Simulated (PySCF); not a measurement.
# Run report: C₄H₅F₃O₂, NMR shielding calculation

The run: NMR shielding calculation of C₄H₅F₃O₂ (2,2,2-trifluoroethyl acetate), SMILES CC(=O)OCC(F)(F)F. Method and program: GIAO PBE0/pcSseg-1 NMR shielding, non-relativistic, gas phase (PySCF 2.14.0).

The geometry comes from this level: GFN2-xTB, MD frame at 250 fs, 200 K. It belongs to a series of runs on one base structure; here: MD frame at 250 fs, 200 K. Figures and captions count atoms from 1; the log counts them from 0 in places.

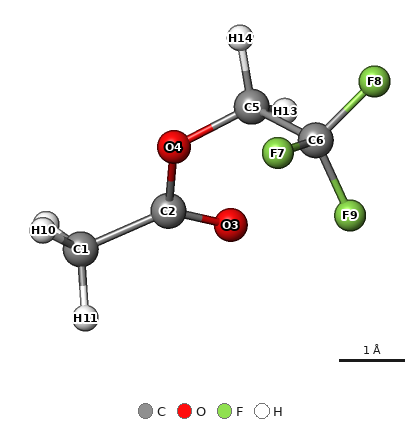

**Figure 1.** The structure as given in the input (ball-and-stick view, seen at a tilt; atoms are numbered from 1 in the order of the input). Bond lengths as drawn: C–C 1.50 to 1.56 Å, C–F 1.31 to 1.37 Å, C–H 1.07 to 1.12 Å and C–O 1.19 to 1.43 Å.

## Input
```
{"job": {"kind": "nmr", "xc": "PBE0", "basis": "pcSseg-1", "pop": false}, "charge": 0, "multiplicity": 1}
C      2.437100    -0.221600    -0.247500
C      1.018100    -0.556100    -0.580500
O      0.512500    -0.864500    -1.616500
O      0.182100    -0.473900     0.580600
C     -1.124100    -0.816100     0.359000
C     -2.129800     0.359100     0.133000
F     -1.974400     1.377600     1.038700
F     -3.336900    -0.115900     0.303500
F     -1.967900     0.877000    -1.102300
H      2.524100     0.182000     0.739100
H      2.796700     0.545200    -0.914200
H      3.036000    -1.144400    -0.228600
H     -1.190500    -1.478000    -0.528100
H     -1.490300    -1.374500     1.252400
```

The first line tells a small driver script what to run in PySCF; the rest is the geometry in Å.

Run as:
```bash
OMP_NUM_THREADS=1 python <driver script> task.json out
```

## The program's output
```
coarse grid: 12880 points
cycle   1  E = -604.3997229097  dE =  1.505e+00  |g| = 1.213e+00  |ddm| = 3.257e+00
cycle   2  E = -603.9356359968  dE =  4.641e-01  |g| = 2.058e+00  |ddm| = 1.734e+00
cycle   3  E = -604.6422271058  dE = -7.066e-01  |g| = 2.994e-01  |ddm| = 1.233e+00
cycle   4  E = -604.6573564653  dE = -1.513e-02  |g| = 1.075e-01  |ddm| = 2.443e-01
cycle   5  E = -604.6591948370  dE = -1.838e-03  |g| = 2.572e-02  |ddm| = 6.526e-02
cycle   6  E = -604.6593226362  dE = -1.278e-04  |g| = 6.861e-03  |ddm| = 1.796e-02
cycle   7  E = -604.6593301684  dE = -7.532e-06  |g| = 2.199e-03  |ddm| = 4.683e-03
final grid: 128920 points
cycle   8  E = -604.7522323017  dE = -2.919e-05  |g| = 1.495e-02  |ddm| = 2.313e-02
cycle   9  E = -604.7521680367  dE =  6.427e-05  |g| = 2.435e-02  |ddm| = 2.044e-02
cycle  10  E = -604.7522704290  dE = -1.024e-04  |g| = 2.084e-03  |ddm| = 1.307e-02
cycle  11  E = -604.7522711640  dE = -7.350e-07  |g| = 4.960e-04  |ddm| = 1.418e-03
cycle  12  E = -604.7522712022  dE = -3.822e-08  |g| = 1.842e-04  |ddm| = 4.166e-04
cycle  13  E = -604.7522712093  dE = -7.125e-09  |g| = 3.539e-05  |ddm| = 1.375e-04
cycle  14  E = -604.7522712095  dE = -1.842e-10  |g| = 1.081e-05  |ddm| = 2.364e-05
```

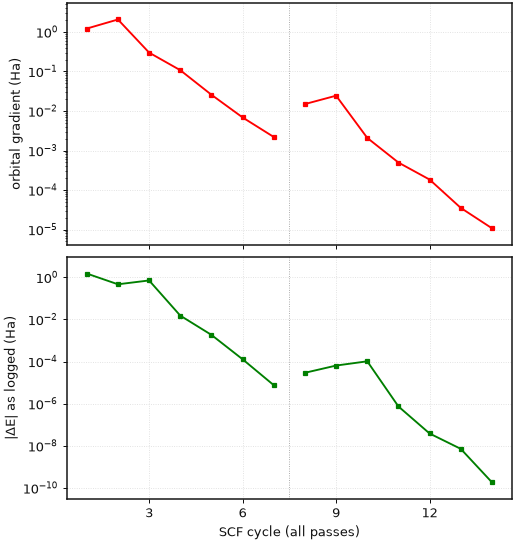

**Figure 2.** Convergence of the self-consistent field: orbital gradient and size of the energy change against the SCF cycle. The dotted line marks the change from a coarse to the final integration grid. The first 7 cycles use a coarse grid, the final grid takes over at cycle 8, and the field converges after 14 cycles in all.

```
converged SCF energy = -604.7522712095

GIAO shielding tensors (ppm)
atom      isotropic    diamagn.    paramagn.     s11        s22        s33       span
  0 C      168.004     249.956     -81.952    150.335    157.546    196.130     45.795
  1 C        7.678     252.746    -245.068   -101.435     58.452     66.018    167.452
  2 O     -122.630     402.744    -525.374   -398.772   -280.118    311.000    709.773
  3 O      110.053     403.186    -293.133   -106.698    189.750    247.106    353.804
  4 C      121.274     246.699    -125.425     89.542    124.856    149.425     59.883
  5 C       52.187     246.331    -194.144     45.452     50.982     60.126     14.673
  6 F      252.151     475.285    -223.134    153.803    245.680    356.968    203.165
  7 F      267.985     468.017    -200.032    197.524    280.504    325.928    128.404
  8 F      252.494     476.320    -223.826    167.286    250.061    340.135    172.849
  9 H       29.813      30.948      -1.135     25.323     29.860     34.256      8.933
 10 H       29.615      27.965       1.649     25.880     27.469     35.495      9.614
 11 H       29.092      26.109       2.983     25.658     26.551     35.067      9.410
 12 H       25.830      30.356      -4.527     23.023     27.142     27.324      4.301
 13 H       27.508      28.425      -0.917     22.162     28.268     32.095      9.932
```

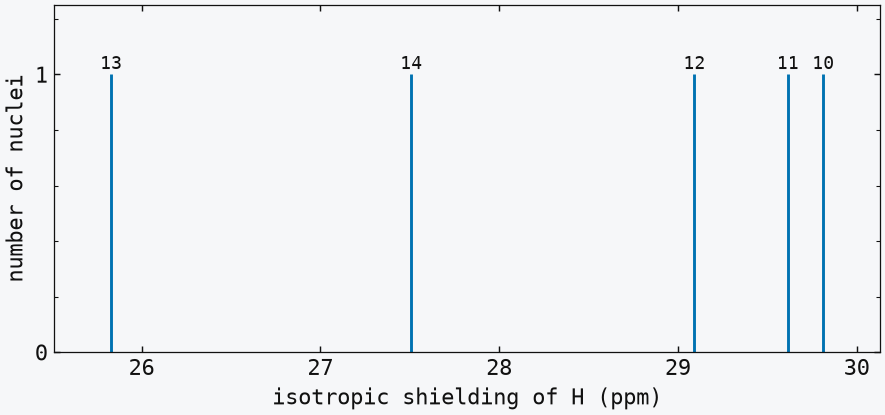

**Figure 3.** Isotropic shieldings of the hydrogen nuclei in this fixed geometry, labelled by atom number; shielding grows to the right, so chemical shift grows to the left. The least shielded is H13 (25.8 ppm), the most shielded H10 (29.8 ppm).

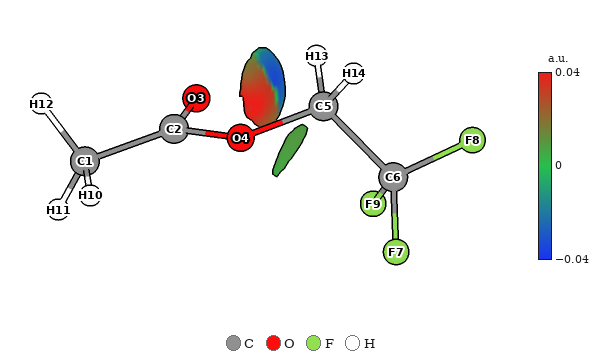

**Figure 4.** Non-covalent interaction (NCI) plot: the surface where the reduced density gradient is 0.6, for densities under 0.05 a.u., coloured by sign(λ₂)ρ; seen face on.

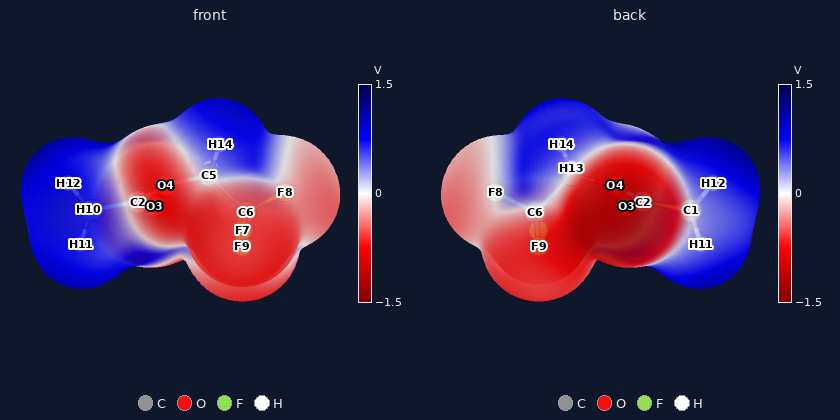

**Figure 5.** The molecular electrostatic potential painted on the density surface at 0.001 e/bohr³, seen at a tilt and from behind; red is negative and blue positive.

## Key numbers

- outcome: converged
- total energy: −604.752271 hartree
- HOMO: −8.72 eV
- LUMO: −0.46 eV
- dipole moment: 2.99 D
- isotropic shielding, C: 7.7 to 168.0 ppm
- isotropic shielding, O: −122.6 to 110.1 ppm
- isotropic shielding, F: 252.2 to 268.0 ppm
- isotropic shielding, H: 25.8 to 29.8 ppm
- hardware: 1 CPU thread, shared host
- wall time: 83 s
- peak memory: 0.84 GiB

Hardware: one thread of Intel Xeon at 2.5 GHz. The machine was shared with other jobs.
